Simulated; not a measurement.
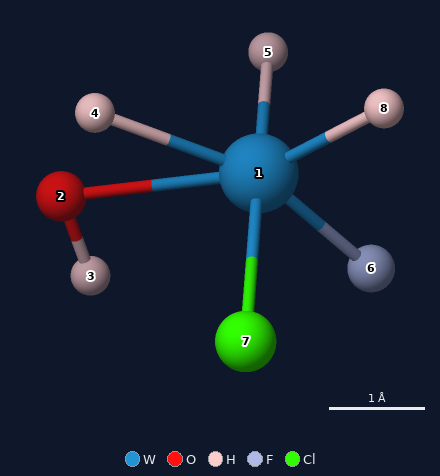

*The input geometry (ball-and-stick view, seen at a tilt; atoms are numbered from 1 in the order of the input). Sticks mark near contacts.*

Bond lengths as drawn: Cl–W 2.39 Å, F–W 1.85 Å, H–O 1.01 Å, H–W 1.72 to 1.92 Å and O–W 2.14 Å.

# Run report: WH4ClOF, geometry relaxation (part 1 of 2)

System: WH4ClOF.
Method: RKS PBE0/def2-SVP.

The input holds or restrains some coordinates. It belongs to a series of runs on one base structure; here: pulled along the bonds that form and break, towards end A. Figures and captions count atoms from 1; the log counts them from 0 in places.

### What the program printed
```
The last accepted step is kept in [file] (removed where the run ends without a failure and the disk answers)
Engine: dft, aarch64-unknown-linux-gnu
Functional definition: PBE0
  parameter a = 0.25
  parameter kappa = 0.804
  parameter beta = 0.06672455060314922
  exchange = (1 - a)*pbe_x(kappa = kappa, mu = beta*pi^2/3) + a*exact_x
  correlation = pbe_c(beta = beta)
1025 factors; integrals over basis functions are off by at most 2.5e-4 eV
mean field evaluation 1: about -19146.5552 eV, gradient 6.7e1 eV
mean field evaluation 2: about -18911.5194 eV, gradient 2.7e2 eV
mean field evaluation 4: about -19153.1088 eV, gradient 4.3e1 eV
mean field evaluation 8: about -19156.7143 eV, gradient 1.1e0 eV
mean field evaluation 16: about -19156.8026 eV, gradient 5.9e-2 eV
mean field evaluation 32: about -19156.8031 eV, gradient 7.5e-5 eV
mean field -19156.80305819 eV, -703.9995274411 hartree, gradient 1.7e-5 eV, S^2 0.000000; 2 other end points of the search recorded, 0 dependent functions left out
the calculation of the forces begins
reference -19156.80310825 eV, -703.9995292806 hartree; 26, 26 occupied and 72, 72 virtual orbitals, 1025 factors
relax step   1: F+E_penalty+E_count = -19156.80305819 eV  Δ(F+E_penalty+E_count) = +0.000e0 eV  max|allowed force component| = 4.391e0 eV/Å  E_restraint = 11.53472989 eV  max|allowed force component, restraints' pulls added| = 2.447e1 eV/Å  Δτ_max = 0.0000 Å  (95 SCF iters, accepted)
  distance O 1 - H 3 = 1.3799 Å
  distance W 0 - O 1 = 2.1400 Å
  distance W 0 - H 3 = 1.9200 Å
these checks for a lower state are left out or cut short: starts, cluster_reference, orbital_swaps, neighbouring_geometries, increment
1025 factors; integrals over basis functions are off by at most 3.5e-4 eV
mean field -19158.12265621 eV, -704.0480217738 hartree, gradient 1.3e-5 eV, S^2 0.000000; 0 other end points of the search recorded, 0 dependent functions left out
[... from here on the field's lines of each further geometry are left out, up to the last ...]
relax step   2: F+E_penalty+E_count = -19158.12265621 eV  Δ(F+E_penalty+E_count) = -1.320e0 eV  max|allowed force component| = 4.814e0 eV/Å  E_restraint = 4.75152819 eV  max|allowed force component, restraints' pulls added| = 1.723e1 eV/Å  Δτ_max = 0.1949 Å  (61 SCF iters, accepted)
relax step   3: F+E_penalty+E_count = -19159.11680720 eV  Δ(F+E_penalty+E_count) = -9.942e-1 eV  max|allowed force component| = 3.257e0 eV/Å  E_restraint = 1.10474748 eV  max|allowed force component, restraints' pulls added| = 8.610e0 eV/Å  Δτ_max = 0.1949 Å  (44 SCF iters, accepted)
relax step   4: F+E_penalty+E_count = -19160.13741871 eV  Δ(F+E_penalty+E_count) = -1.021e0 eV  max|allowed force component| = 1.796e0 eV/Å  E_restraint = 0.12831299 eV  max|allowed force component, restraints' pulls added| = 2.840e0 eV/Å  Δτ_max = 0.1944 Å  (43 SCF iters, accepted)
relax step   5: F+E_penalty+E_count = -19161.09681957 eV  Δ(F+E_penalty+E_count) = -9.594e-1 eV  max|allowed force component| = 1.101e0 eV/Å  E_restraint = 0.02238917 eV  max|allowed force component, restraints' pulls added| = 1.640e0 eV/Å  Δτ_max = 0.1946 Å  (43 SCF iters, accepted)
relax step   6: F+E_penalty+E_count = -19161.77580856 eV  Δ(F+E_penalty+E_count) = -6.790e-1 eV  max|allowed force component| = 1.250e0 eV/Å  E_restraint = 0.00947729 eV  max|allowed force component, restraints' pulls added| = 1.270e0 eV/Å  Δτ_max = 0.1948 Å  (41 SCF iters, accepted)
relax step   7: F+E_penalty+E_count = -19161.97548716 eV  Δ(F+E_penalty+E_count) = -1.997e-1 eV  max|allowed force component| = 1.061e0 eV/Å  E_restraint = 0.00982391 eV  max|allowed force component, restraints' pulls added| = 8.964e-1 eV/Å  Δτ_max = 0.1946 Å  (40 SCF iters, accepted)
relax step   8: F+E_penalty+E_count = -19161.99889545 eV  Δ(F+E_penalty+E_count) = -2.341e-2 eV  max|allowed force component| = 7.195e-1 eV/Å  E_restraint = 0.00976929 eV  max|allowed force component, restraints' pulls added| = 4.093e-1 eV/Å  Δτ_max = 0.0285 Å  (36 SCF iters, accepted)
relax step   9: F+E_penalty+E_count = -19162.00639269 eV  Δ(F+E_penalty+E_count) = -7.497e-3 eV  max|allowed force component| = 7.454e-1 eV/Å  E_restraint = 0.01002475 eV  max|allowed force component, restraints' pulls added| = 2.726e-1 eV/Å  Δτ_max = 0.0456 Å  (37 SCF iters, accepted)
relax step  10: F+E_penalty+E_count = -19162.04280959 eV  Δ(F+E_penalty+E_count) = -3.642e-2 eV  max|allowed force component| = 9.356e-1 eV/Å  E_restraint = 0.00539922 eV  max|allowed force component, restraints' pulls added| = 4.150e-1 eV/Å  Δτ_max = 0.1615 Å  (36 SCF iters, accepted)
relax step  11: F+E_penalty+E_count = -19162.11944226 eV  Δ(F+E_penalty+E_count) = -7.663e-2 eV  max|allowed force component| = 1.291e0 eV/Å  E_restraint = 0.00143617 eV  max|allowed force component, restraints' pulls added| = 1.162e0 eV/Å  Δτ_max = 0.1967 Å  (39 SCF iters, accepted)
relax step  12: F+E_penalty+E_count = -19162.23768245 eV  Δ(F+E_penalty+E_count) = -1.182e-1 eV  max|allowed force component| = 1.110e0 eV/Å  E_restraint = 0.00311603 eV  max|allowed force component, restraints' pulls added| = 1.162e0 eV/Å  Δτ_max = 0.1949 Å  (39 SCF iters, accepted)
relax step  13: F+E_penalty+E_count = -19162.37265804 eV  Δ(F+E_penalty+E_count) = -1.350e-1 eV  max|allowed force component| = 8.776e-1 eV/Å  E_restraint = 0.01122989 eV  max|allowed force component, restraints' pulls added| = 3.732e-1 eV/Å  Δτ_max = 0.2000 Å  (39 SCF iters, accepted)
relax step  14: F+E_penalty+E_count = -19162.37903587 eV  Δ(F+E_penalty+E_count) = -6.378e-3 eV  max|allowed force component| = 6.692e-1 eV/Å  E_restraint = 0.01019207 eV  max|allowed force component, restraints' pulls added| = 1.952e-1 eV/Å  Δτ_max = 0.0880 Å  (34 SCF iters, accepted)
the calculation of the forces begins
reference -19162.38028408 eV, -704.2044867120 hartree; 26, 26 occupied and 72, 72 virtual orbitals, 1025 factors
relax step  15: F+E_penalty+E_count = -19162.38023531 eV  Δ(F+E_penalty+E_count) = -1.199e-3 eV  max|allowed force component| = 6.798e-1 eV/Å  E_restraint = 0.01008315 eV  max|allowed force component, restraints' pulls added| = 1.705e-2 eV/Å  Δτ_max = 0.0232 Å  (34 SCF iters, accepted)
  distance O 1 - H 3 = 2.2036 Å
  distance W 0 - O 1 = 1.9215 Å
  distance W 0 - H 3 = 1.7030 Å
```

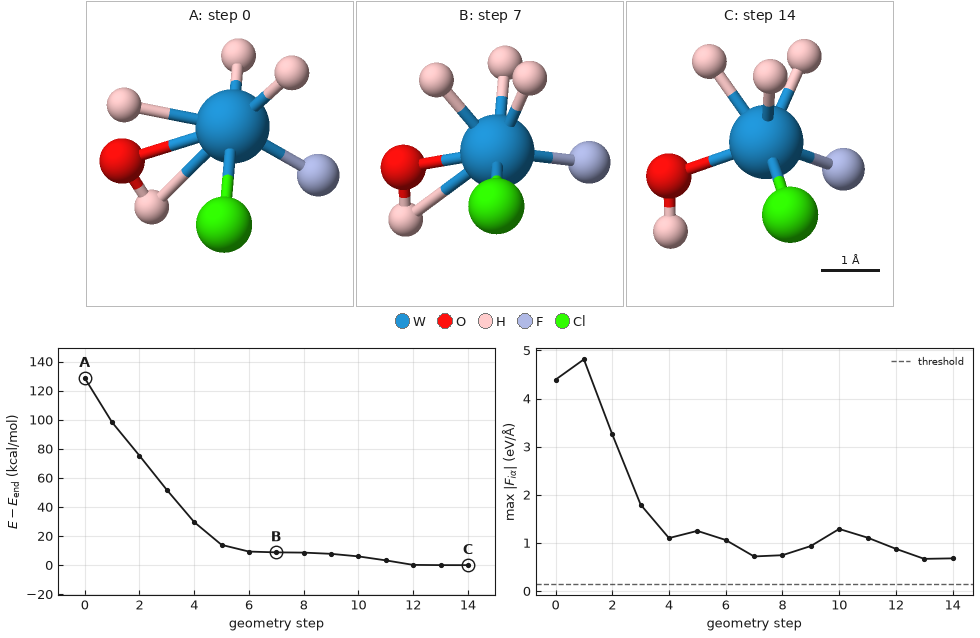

*Frames of the restrained relaxation (ball-and-stick view, seen at a tilt) above the curves, on which the letters mark them (the first geometry is step 0 here and step 1 in the log).*

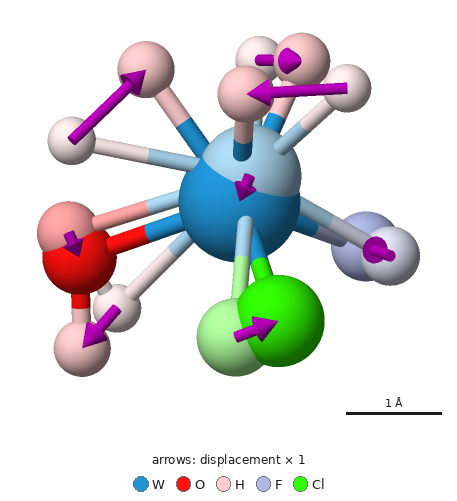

*Start (faint) and end (solid) with the displacements as pink arrows, at true length (ball-and-stick view, seen at a tilt). The two geometries are laid on each other by the best rigid fit.*

After 14 geometry steps the energy has fallen by 128.6 kcal/mol. The largest force component goes from 4.4 to 0.68 eV/Å. H4 moves most after the best rigid fit: 1.14 Å. Largest moves by element: H 1.14 Å, F 0.66 Å, Cl 0.49 Å, W 0.30 Å, O 0.29 Å. Distances before and after: W1–O2 2.140 → 1.921 Å, W1–H4 1.920 → 1.703 Å, W1–H3 2.271 → 2.434 Å, W1–Cl7 2.390 → 2.290 Å. Among the angles that change: H4–W1–H8 114.3° → 59.3°, H5–W1–Cl7 180.0° → 127.9°, F6–W1–H8 90.0° → 128.5°. (Atoms are counted from 1 in the order of the input.)

```
1025 factors; integrals over basis functions are off by at most 8.3e-4 eV
mean field -19162.38023531 eV, -704.2044849199 hartree, gradient 2.4e-5 eV, S^2 0.000000; 1 other end points of the search recorded, 0 dependent functions left out
the calculation of the forces begins
reference -19162.38028408 eV, -704.2044867120 hartree; 26, 26 occupied and 72, 72 virtual orbitals, 1025 factors
Total energy: -19162.38028408 eV, -704.2044867120 hartree
Atom 0 at    -0.061889    -0.147803     0.252224 Å, force     0.633684     0.311211     0.480073 eV/Å
Atom 1 at     0.632592    -0.037456     2.040387 Å, force    -0.141197     0.049445    -0.679850 eV/Å
Atom 2 at     0.079737    -0.559533     2.647356 Å, force    -0.004354    -0.004970     0.003734 eV/Å
Atom 3 at     1.329543     0.827414     0.137203 Å, force    -0.481416    -0.371531     0.201614 eV/Å
Atom 4 at    -0.039683     1.162824    -0.778555 Å, force     0.002429    -0.002465    -0.010652 eV/Å
Atom 5 at    -1.843453     0.438958     0.303257 Å, force    -0.005095     0.008139     0.005913 eV/Å
Atom 6 at    -0.155235    -2.368408    -0.299073 Å, force     0.007194     0.009164    -0.002927 eV/Å
Atom 7 at     0.957187    -0.267396    -1.065598 Å, force    -0.011245     0.001007     0.002095 eV/Å
Dipole moment:    -0.056134    -0.136671     0.267276 e Å
```

### Trajectory as extended XYZ (Å, eV, eV/Å), 15 frames, from step=1 to step=15
```
8
Properties=species:S:1:pos:R:3:forces:R:3 step=1 energy=-19156.80306
W     0.0000    0.0000    0.0000   -0.1579  -2.3536   4.3914
O     0.9539    0.0000    1.9156   -2.2479   0.2958  -1.9836
H     0.0444   -0.2814    2.2528    0.9669  -0.4494   0.3769
H     1.7505    0.0000    0.7888    0.7744   0.4666  -1.6722
H     0.0000    1.7200    0.0000    0.2958   0.2396  -0.4178
F    -1.8500    0.0000    0.0000   -0.9879   0.7466  -0.7243
Cl    0.0000   -2.3900    0.0000    0.2254   0.9138  -0.2113
H     0.0000    0.0000   -1.7200    1.1312   0.1407   0.2409
8
Properties=species:S:1:pos:R:3:forces:R:3 step=2 energy=-19158.12266
W     0.0351   -0.0261    0.0994    0.5881  -2.5561   4.8137
O     0.8555    0.0180    1.9759   -0.9388   0.6991  -2.9653
H     0.0107   -0.3029    2.2776   -1.3445  -0.6606   1.6169
H     1.8173    0.0076    0.6059    0.0986   0.6962  -2.9744
H     0.0052    1.7203   -0.0051    0.2030  -0.2863  -0.6028
F    -1.8471    0.0109   -0.0094   -0.1206   0.8712  -0.4130
Cl    0.0039   -2.3810   -0.0018    0.2354   0.8898  -0.4938
H     0.0182    0.0018   -1.7053    1.2786   0.3467   1.0187
8
Properties=species:S:1:pos:R:3:forces:R:3 step=3 energy=-19159.11681
W     0.0792   -0.0645    0.1919   -1.3235  -1.3751   2.5818
O     0.7661    0.0343    2.0309    1.7596   1.4800  -3.2565
H    -0.0370   -0.3142    2.3189   -2.9326  -1.3244   2.1929
H     1.8681    0.0177    0.4180   -0.5036   0.5579  -1.9385
H     0.0069    1.7069   -0.0181    0.3057  -0.8209  -0.5108
F    -1.8348    0.0267   -0.0106    1.1448   0.6121  -0.0342
Cl    0.0085   -2.3691   -0.0148    0.2614   0.5441  -0.5128
H     0.0417    0.0109   -1.6791    1.2883   0.3263   1.4780
8
Properties=species:S:1:pos:R:3:forces:R:3 step=4 energy=-19160.13742
W     0.0625   -0.1000    0.2518   -1.1862  -0.8455   1.2334
O     0.7186    0.0725    2.0529    0.2494   0.5584  -1.7962
H    -0.0812   -0.3378    2.3962   -0.6385  -0.3512   1.2322
H     1.8376    0.0371    0.2270   -0.6862   0.5482  -1.1232
H     0.0276    1.6509   -0.0477    0.4227  -0.8037  -0.4383
F    -1.8087    0.0547   -0.0057    0.5134   0.6029  -0.0721
Cl    0.0230   -2.3586   -0.0461    0.3305   0.0365  -0.5256
H     0.1194    0.0298   -1.5912    0.9950   0.2543   1.4897
```

Cost: the PBE0/def2-SVP relaxation behind this (8 atoms in its input) took 48 s on 2 threads of Arm Neoverse V2, with a peak memory of 0.21 GiB. Launch command: `dft run input.yaml --threads 2 --pin off --max-ram 3072MiB --backend cpu --events-out ev --progress --plain --runs-dir out`. The host was shared, and the program was a development build.
